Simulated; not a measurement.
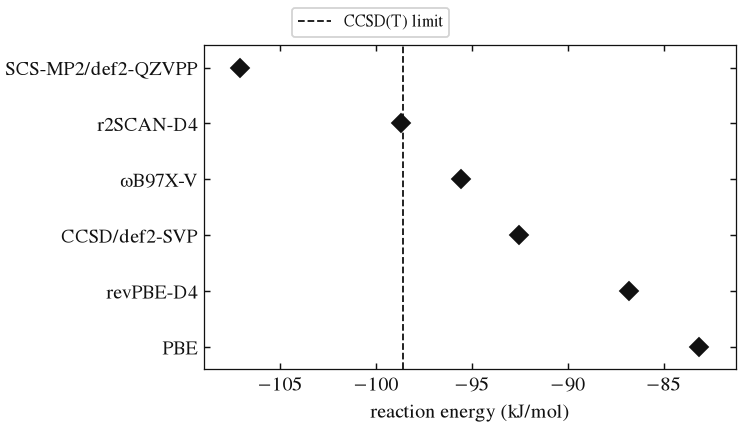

Electronic reaction energy of CH₇AlO₂Si (C[O][Al]([OH])[SiH3]) + H₂S (S) → CH₅AlO₂S (C[O][Al]([OH])[SH]) + SiH₄ ([SiH4]) (SMILES in brackets) at several levels (functionals in def2-TZVPP unless a basis is named), isolated molecules at PBE0-D4 triple-zeta geometries, minima by their frequencies, no zero-point or thermal terms. The line is frozen-core CCSD(T) at the basis limit (MP2 extrapolated from triple and quadruple zeta, plus CCSD(T) less MP2 in a smaller set). No dispersion term is added to PBE. The distance of SCS-MP2/def2-QZVPP and CCSD/def2-SVP to the limit includes basis error.

Question: Which level comes closest to the line (CCSD(T) limit), and which misses most?

Answer: Closest r2SCAN-D4 (−98.7 kJ/mol), against −98.6 kJ/mol; farthest PBE (−83.2 kJ/mol).

Question: Give the values.

Answer:
```
             level  kJ/mol  less CCSD(T) limit
SCS-MP2/def2-QZVPP  −107.1                −8.5
         r2SCAN-D4   −98.7                −0.1
           ωB97X-V   −95.5                 3.0
     CCSD/def2-SVP   −92.6                 6.0
         revPBE-D4   −86.8                11.8
               PBE   −83.2                15.4
     CCSD(T) limit   −98.6                 0.0
```

Known limits of this run: one conformer of each flexible molecule.
